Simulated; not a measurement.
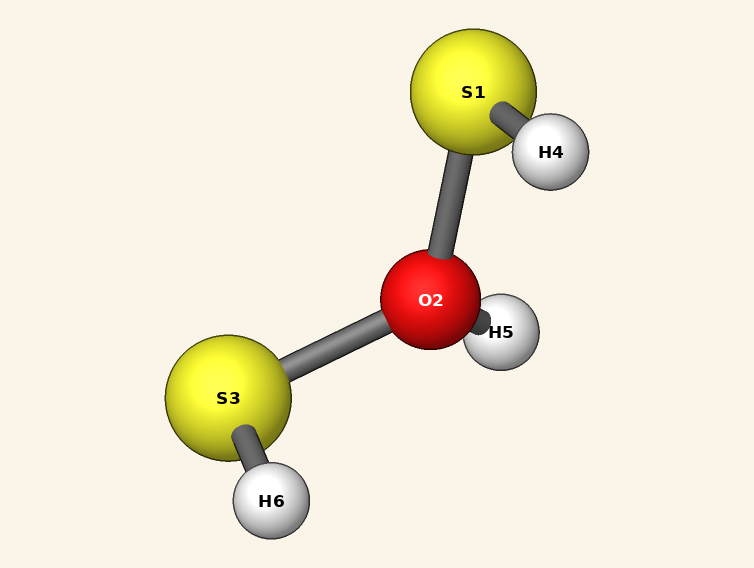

The questions are on Mulliken charges. Charge +1, singlet. Computed geometry: PBE0-D4/def2-TZVP optimisation. No frequency run is at hand to confirm it as a minimum. Method: RKS PBE0-D4/def2-TZVP.

Which atom carries the highest charge (most positive or least negative)?

Answer. H5 (0.44 e).

And the lowest?

Answer. O2 (−0.25 e).

List the Mulliken charges.

```json
{"atom": "S1", "value (e)": "0.17"}
{"atom": "O2", "value (e)": "−0.25"}
{"atom": "S3", "value (e)": "0.17"}
{"atom": "H4", "value (e)": "0.24"}
{"atom": "H5", "value (e)": "0.44"}
{"atom": "H6", "value (e)": "0.24"}
```

Mulliken values depend strongly on the basis set and can even reverse the polarity of a bond.

Timing: the PBE0-D4/def2-TZVP relaxation behind this (6 atoms in its input) took 12 s on 2 threads of Arm Neoverse V2. The host was shared, so the time is rough. The program was a development build.
